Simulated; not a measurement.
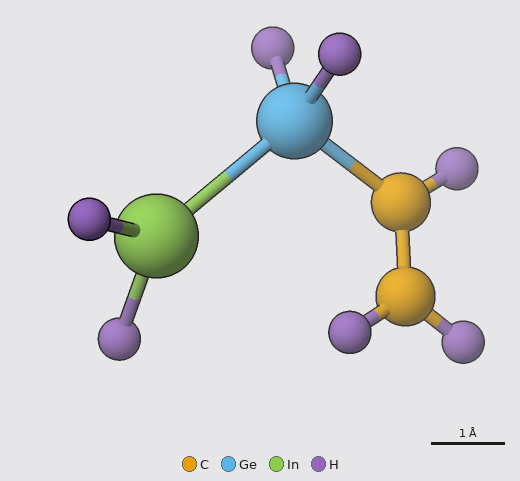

Starting structure of C$_{2}$H$_{7}$GeIn. A ball-and-stick model, seen at a tilt.

The start comes from GFN2-xTB.

Level of theory: RKS PBE0-D4/def2-TZVP.

Input
```yaml
crystal:
  periodic: [false, false, false]
  atoms:
    - {symbol: C, position_ang: [-0.185450, 1.797710, -0.385710]}
    - {symbol: C, position_ang: [-0.755350, 1.144580, 0.612620]}
    - {symbol: Ge, position_ang: [-0.332340, -0.734740, 1.018910]}
    - {symbol: In, position_ang: [0.971420, -1.719240, -1.025850]}
    - {symbol: H, position_ang: [-0.407690, 2.827850, -0.624190]}
    - {symbol: H, position_ang: [0.551540, 1.312400, -1.024210]}
    - {symbol: H, position_ang: [-1.490110, 1.652030, 1.226030]}
    - {symbol: H, position_ang: [0.405050, -0.717340, 2.358540]}
    - {symbol: H, position_ang: [-1.652720, -1.383760, 1.440710]}
    - {symbol: H, position_ang: [0.525100, -1.413810, -2.688460]}
    - {symbol: H, position_ang: [2.370550, -2.765670, -0.908390]}
basis:
  gaussian: {orbitals: def2-TZVP}
hamiltonian: {xc: pbe0, dispersion: d4}
relax: {f_tol: 0.005, max_steps: 150}
```

Run as
```bash
dft run in.yaml --threads 2 --pin off --events-out ev --progress --plain --max-ram 4352MiB
```

Q: Where does the relaxation end?

A: After 22 geometry steps the energy has fallen by 0.112 eV. Largest force component: 0.63 eV/Å at the start, 0.002 eV/Å at the end. The largest move after the best rigid fit is that of H10, 1.07 Å. Largest moves by element: H 1.07 Å, C 0.27 Å, Ge 0.14 Å, In 0.13 Å. Near-neighbour distances that change, for instance: C2–Ge3 1.969 → 1.948 Å, Ge3–H8 1.529 → 1.547 Å, In4–H10 1.748 → 1.731 Å, Ge3–In4 2.617 → 2.605 Å. Bond angles that change, for instance: In4–Ge3–H9 119.0° → 110.7°, H10–In4–H11 111.8° → 118.1°, In4–Ge3–H8 116.6° → 110.6°. Among other motions, groups turn about Ge3–In4 by about 40°.

History of the run:

| step | E − E(0), eV | largest force component, eV/Å |
| --- | --- | --- |
| 0 | 0.0000 | 0.6278 |
| 1 | -0.0596 | 0.2326 |
| 2 | -0.0773 | 0.1233 |
| 3 | -0.0796 | 0.1512 |
| 4 | -0.0836 | 0.1113 |
| 5 | -0.0860 | 0.0825 |
| 6 | -0.0952 | 0.0588 |
| 7 | -0.0962 | 0.2434 |
| 8 | -0.0995 | 0.2960 |
| 9 | -0.1009 | 0.2404 |
| 10 | -0.1053 | 0.0266 |
| 11 | -0.1065 | 0.1420 |
| 12 | -0.1080 | 0.0693 |
| 13 | -0.1094 | 0.0243 |
| 14 | -0.1106 | 0.0629 |
| 15 | -0.1109 | 0.0967 |
| 16 | -0.1113 | 0.0761 |
| 17 | -0.1117 | 0.0493 |
| 18 | -0.1119 | 0.0284 |
| 19 | -0.1120 | 0.0119 |
| 20 | -0.1120 | 0.0153 |
| 21 | -0.1121 | 0.0105 |
| 22 | -0.1121 | 0.0020 |

Final geometry:

```xyz
11

C    -0.4354    1.8256   -0.4863
C    -0.7147    1.1848    0.6420
Ge   -0.2155   -0.6643    0.9975
In    1.0793   -1.7758   -0.9713
H    -0.7318    2.8587   -0.6472
H     0.1020    1.3512   -1.3035
H    -1.2559    1.7159    1.4231
H     0.6266   -0.7025    2.2945
H    -1.4992   -1.4625    1.3262
H     1.4359   -0.9142   -2.4296
H     1.6087   -3.4168   -0.8453
```

After the run, drawn alike:

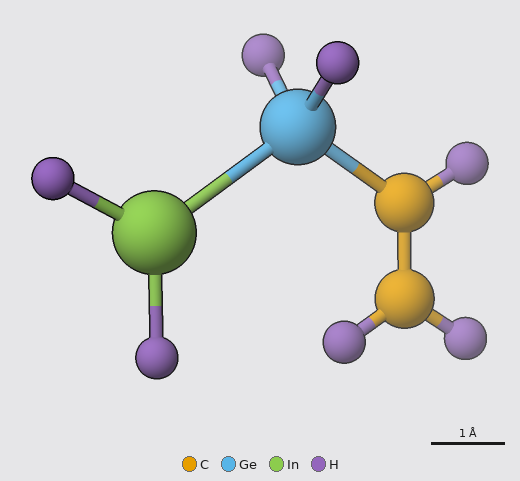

A run of the PBE0-D4/def2-TZVP relaxation behind this (11 atoms in its input) took 3.3 min on 2 threads of Arm Neoverse V1. The host was shared, and the program was a development build.
